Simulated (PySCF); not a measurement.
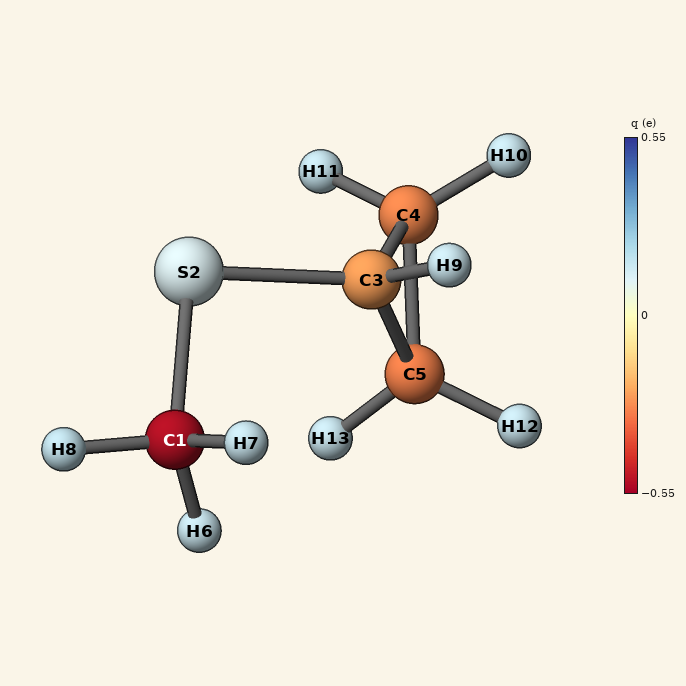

Atoms are coloured by their IAO charges. The computed structure is the end point of a PBE0-D3(BJ)/def2-SVP optimisation. No frequency run is at hand to confirm it as a minimum. Level of theory: PBE0/pcSseg-1, gas phase (PySCF 2.14.0).

> Which atom carries the highest charge (most positive or least negative)?

H8 (0.16 e).

> And the lowest?

C1 (−0.50 e).

List the IAO charges.

```csv
atom,value (e)
C1,−0.50
S2,0.10
C3,−0.24
C4,−0.28
C5,−0.29
H6,0.15
H7,0.15
H8,0.16
H9,0.15
H10,0.15
H11,0.15
H12,0.15
H13,0.15
```

Run time: the PBE0/pcSseg-1 NMR shielding run behind this (13 atoms in its input) needed 11 s of wall time on one thread of Arm Neoverse V1, with a peak memory of 0.68 GiB. The host was shared with other jobs.
